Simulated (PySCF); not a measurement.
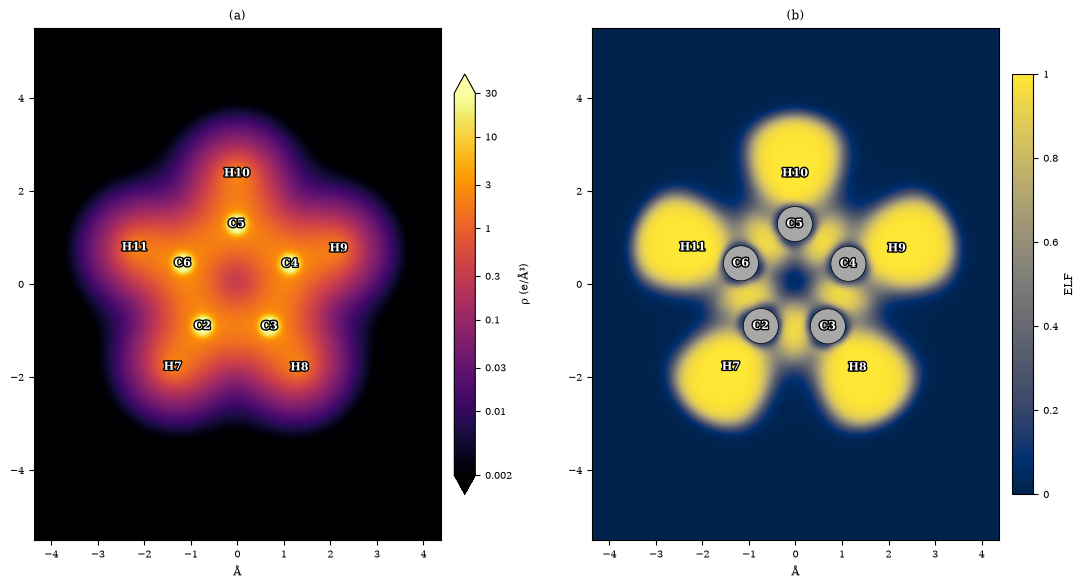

*C8H6NO2Ru (charge +1). (a) electron density; (b) electron localisation function on the plane of atoms C2, C6 and C5. Grey discs cover the atomic cores in the ELF map.*

Geometry: PBE0-D3(BJ)/def2-SVP; core potentials replace the inner electrons of Ru.

Method: CAM-B3LYP/def2-SVPD, SCF density, gas phase, scalar-relativistic core potentials on the heavy atoms (PySCF 2.14.0).

```xyz
18

Ru    0.0628    0.1938   -0.4382
C     0.4168   -1.0043    1.4157
C    -0.9336   -0.5015    1.4397
C    -0.8716    0.9118    1.4626
C     0.5066    1.3055    1.4066
C     1.2938    0.1066    1.4251
H     0.7122   -2.0529    1.4186
H    -1.8412   -1.1043    1.4603
H    -1.7263    1.5882    1.4911
H     0.8869    2.3254    1.4460
H     2.3833    0.0603    1.4188
C     1.6019    0.4699   -1.5106
O     2.5561    0.6509   -2.0986
C    -0.9209    1.4440   -1.4744
O    -1.5175    2.2272   -2.0401
N    -0.5461   -1.3394   -1.6070
C    -0.8960   -2.2180   -2.2603
H    -1.2235   -3.0463   -2.8776
```

> Interpret the plot.

- The plane passes through C and H nuclei.
- C–C (1.41 Å): ρ at the midpoint is about 2 e/Å³; the ELF peaks at about 0.95 between the atoms, as expected for localised, covalent bonding.
- C–H (1.09 Å): ρ at the midpoint is about 2 e/Å³; the ELF climbs to about 1 towards the hydrogen, as it does in any bond to H (a covalent bond by its length).

Timing: the TDDFT CAM-B3LYP/def2-SVPD run behind this (18 atoms in its input) took 3.3 min of wall time on one thread of Arm Neoverse V1, with a peak memory of 1.9 GiB. The host was shared with other jobs, which can slow a run.
